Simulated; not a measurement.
# CH4BFSi: what the fields show

Input file:

```
crystal:
  periodic: [false, false, false]
  atoms:
    - {symbol: F, position_ang: [0.135919, 1.859606, 0.565707]}
    - {symbol: B, position_ang: [0.296377, 1.247249, -0.616714]}
    - {symbol: C, position_ang: [0.297227, -0.269718, -0.700012]}
    - {symbol: Si, position_ang: [0.096224, -1.257067, 0.682845]}
    - {symbol: H, position_ang: [0.433690, 1.969538, -1.565900]}
    - {symbol: H, position_ang: [0.428773, -0.749355, -1.665482]}
    - {symbol: H, position_ang: [-0.090283, -0.713467, 2.042892]}
    - {symbol: H, position_ang: [0.091408, -2.737214, 0.637765]}
basis:
  gaussian: {orbitals: def2-TZVPP}
hamiltonian: {xc: pbe0, dispersion: d4}
output: {orbitals: {seedname: orbitals}}
```

Launched as:

```sh
dft run in.yaml --threads 2 --pin off --events-out ev --progress --plain --max-ram 4352MiB
```

Geometry: PBE0-D4/def2-TZVP.

Theory: RKS PBE0-D4/def2-TZVPP.

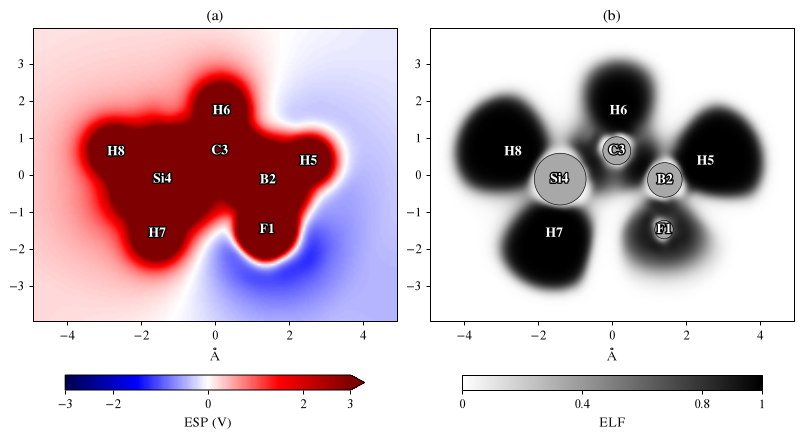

Figure 1. (a) molecular electrostatic potential; (b) electron localisation function on the molecular plane. Grey discs cover the atomic cores in the ELF map.

Interpret the plot.

Answer. The plane passes through F, B, C, Si and H nuclei.
B–F (1.34 Å): the ELF peaks at about 0.85 between the atoms; a polar covalent bond.
C–B (1.52 Å): the ELF peaks at about 0.95 between the atoms: a covalent bond.
C–Si (1.71 Å): the ELF peaks at about 0.90 between the atoms: a covalent bond.
C–H (1.09 Å): the ELF climbs to about 1 towards the hydrogen, as it does in any bond to H; an ordinary covalent bond to hydrogen.
B–H (1.20 Å): the ELF climbs to about 1 towards the hydrogen; a covalent bond by its length.
The ELF also peaks beside F1, away from the bonds: lone-pair regions.
In this plane, outside the dense part of the molecule, the potential is most negative (−1.2 V) near F1.

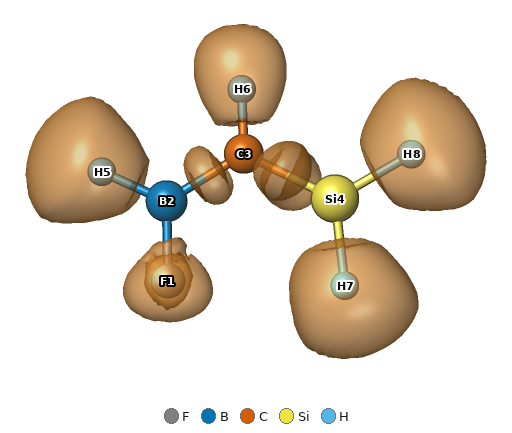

Figure 2. Isosurface of the electron localisation function at 0.8 (orange), seen across its widest extent. Only the valence region is drawn (cores and ρ < 0.01 e/Å³ removed).

Identify the bonds, lone pairs and shells in this picture.

Answer. At this value the surface marks out one region between bonded B–C atoms (shared pairs), one region between bonded C–Si atoms (shared pairs), four regions around hydrogen nuclei and one region on F in which the atom's valence shell and bonds are merged.

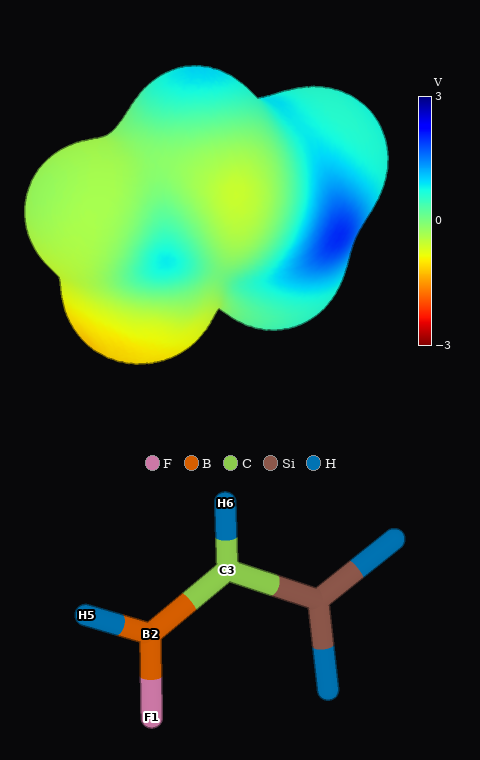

Figure 3. The electrostatic potential painted on the density surface at 0.002 e/bohr³, seen at a tilt; the colour scale runs from red (negative) to blue (positive). The bare structure is drawn below in the same view.

Describe the electrostatic potential map.

Answer. The most negative region (about −1.1 V) lies over F1, the most positive (about +2.0 V) over Si4.

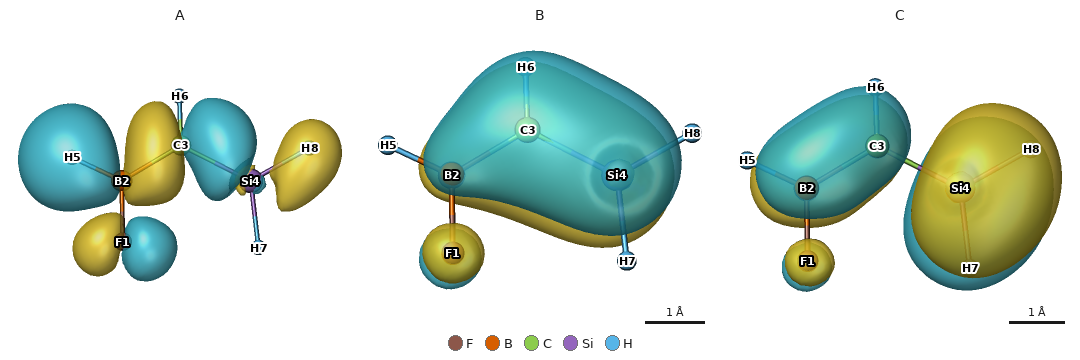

Figure 4. Three frontier orbitals at ±0.08 Å⁻³ᐟ² (yellow and cyan are the two phases), in no order.

Order the three orbitals by energy and name them.

Answer. A is the HOMO−1 (−8.67 eV). It lies mainly on B2 (about 25 %), H5 (about 25 %), C3 (about 20 %), F1 (about 15 %) and Si4 (about 10 %); it is symmetric in the molecular plane (an in-plane orbital: σ, lone-pair or in-plane π type). B is the HOMO (−7.33 eV). By Hirshfeld shares it lies mainly on C3 (about 45 %), Si4 (about 35 %) and B2 (about 10 %); it changes sign across the molecular plane (π type); π-bonding across C3–Si4. C is the LUMO (−2.30 eV). Its weight (Hirshfeld) is mainly on Si4 (about 55 %), B2 (about 15 %) and C3 (about 15 %); it changes sign across the molecular plane (π type); π-bonding across B2–C3.

What is the HOMO–LUMO gap?

Answer. 5.03 eV between the orbital energies.

The PBE0-D4/def2-TZVPP run behind this (8 atoms in its input) took 2.9 s (wall time) on 2 threads of Arm Neoverse V2. The host was shared with other jobs. The program was a development build.
